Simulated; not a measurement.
# Calculations on CH₄AlI

## 1. Relaxation

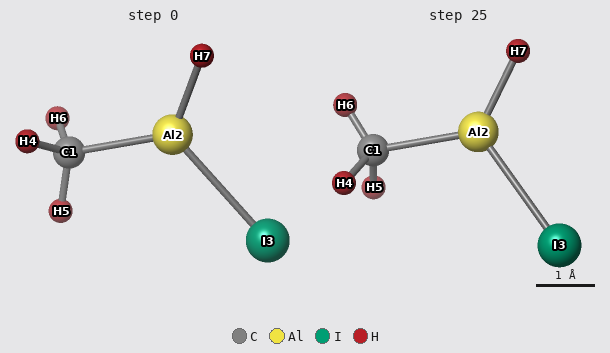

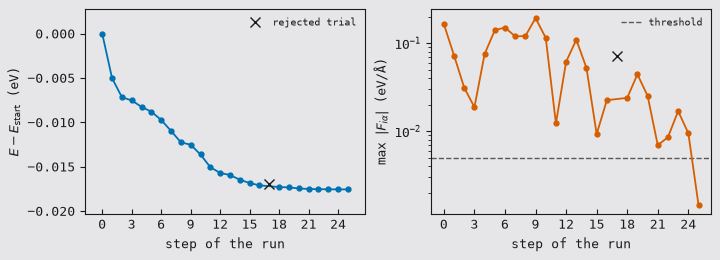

First and last geometry of a constrained relaxation of CH4AlI, with the history of the run. The picture is a ball-and-stick view, seen at a tilt.

Level of theory: RKS PBE0-D4/def2-TZVP.

Input file:
```yaml
crystal:
  periodic: [false, false, false]
  atoms:
    - {symbol: C, position_ang: [-0.777628, 0.466760, -0.320613]}
    - {symbol: Al, position_ang: [0.911292, -0.360690, 0.156427]}
    - {symbol: I, position_ang: [0.961386, -2.112639, 1.915089]}
    - {symbol: H, position_ang: [-0.727610, 1.549637, -0.165599]}
    - {symbol: H, position_ang: [-1.615880, 0.075197, 0.257835]}
    - {symbol: H, position_ang: [-0.960689, 0.332853, -1.236961]}
    - {symbol: H, position_ang: [2.299526, 0.002311, -0.505328]}
basis:
  gaussian: {orbitals: def2-TZVP}
hamiltonian: {xc: pbe0, dispersion: d4}
relax: {f_tol: 0.005, max_steps: 200, constraints: [{distance: [0, 5]}]}
```

Question: What do the curves and the structures tell?

Answer: It converged. After 24 accepted moves (25 points after the start) the energy has fallen by 0.018 eV. Largest force component: 0.17 eV/Å at the start, 0.0015 eV/Å at the end. The line search rejected the trial step at point 17 of the run, counted from 0. The atom that moves furthest after the best rigid fit is H4 (0.75 Å). Largest moves by element: H 0.75 Å, I 0.56 Å, Al 0.09 Å, C 0.05 Å. Bond angles that change, for instance: Al2–C1–H5 112.7° → 108.7°, Al2–C1–H6 110.3° → 114.0°, H4–C1–H6 106.7° → 109.8°. Among other motions, groups turn about C1–Al2 by about 60°. The run took of the order of 3 core-minutes on a shared host.

## 2. Relaxation

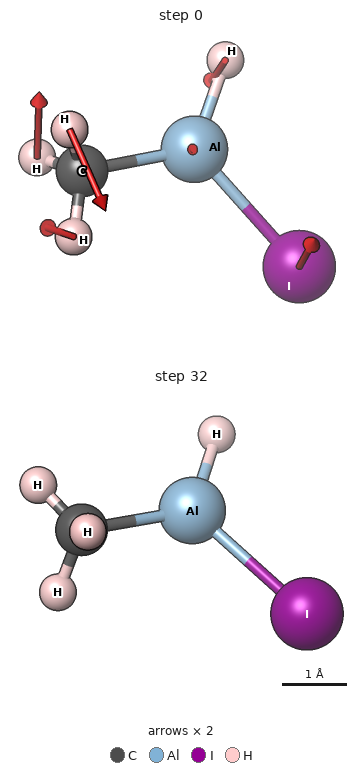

The structure of CH4AlI before (top) and after (bottom) a constrained relaxation, at one scale. The red arrows give the displacements, 2 times their true length.

The picture is a ball-and-stick view, seen at a tilt.

These are results of RKS PBE0-D4/def2-TZVP, not measurements.

The input:
```yaml
crystal:
  periodic: [false, false, false]
  atoms:
    - {symbol: C, position_ang: [-0.777628, 0.466760, -0.320613]}
    - {symbol: Al, position_ang: [0.911292, -0.360690, 0.156427]}
    - {symbol: I, position_ang: [0.961386, -2.112639, 1.915089]}
    - {symbol: H, position_ang: [-0.727610, 1.549637, -0.165599]}
    - {symbol: H, position_ang: [-1.615880, 0.075197, 0.257835]}
    - {symbol: H, position_ang: [-0.973875, 0.323207, -1.302969]}
    - {symbol: H, position_ang: [2.299526, 0.002311, -0.505328]}
basis:
  gaussian: {orbitals: def2-TZVP}
hamiltonian: {xc: pbe0, dispersion: d4}
relax: {f_tol: 0.005, max_steps: 200, constraints: [{distance: [0, 5]}]}
```

Question: What changed between the two?

Answer: Over 29 accepted moves (32 points after the start) the energy falls by 0.20 kcal/mol. Largest force component: 0.094 eV/Å at the start, 0.0039 eV/Å at the end. The line search rejected the trial steps at points 9, 10, 20 of the run, counted from 0. The forces were under the threshold at step 19 (counted from 0), but the run went on from there. H4 moves most after the best rigid fit: 0.75 Å. By element the largest moves are H 0.75 Å, I 0.58 Å, Al 0.09 Å, C 0.03 Å. Among the angles between lasting bonds that change: Al2–C1–H5 112.7° → 109.5°, Al2–C1–H6 110.3° → 113.2°, H4–C1–H6 106.7° → 109.2°. Among other motions, groups turn about C1–Al2 by about 60°. The run took about 3 core-minutes on a shared host.

## 3. Scan

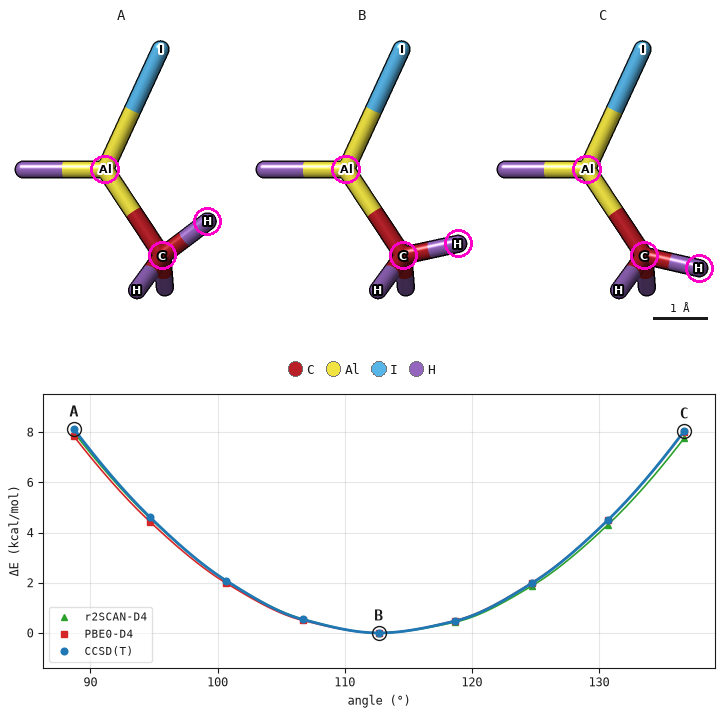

A scan of CH$_{4}$AlI: one H–C–Al angle is varied, with the rest of the molecule carried along rigidly. The lettered frames are marked on the plot, at the values of CCSD(T). A stick model, seen onto the plane of the angle, with a slight tilt. The ringed atoms are those of the scanned coordinate.

Computed with an electronic-structure code: CCSD(T), PBE0-D4, r2SCAN-D4, basis def2-TZVPP, on geometries moved rigidly from the minimum at PBE0-D4/def2-TZVP. Coupled cluster with a frozen core. Elements past krypton carry the basis set's effective core potentials. Energies are counted from the PBE0-D4/def2-TZVP minimum geometry at the same level.

### What does the scan show?

With CCSD(T): the lowest computed point lies at the angle 112.7° (0.0 kcal/mol). The curvature at the lowest point is about 4 eV/rad². At 88.7° the levels give PBE0-D4 7.8 kcal/mol, r2SCAN-D4 8.0 kcal/mol, CCSD(T) 8.1 kcal/mol. Closest to CCSD(T) there is r2SCAN-D4.
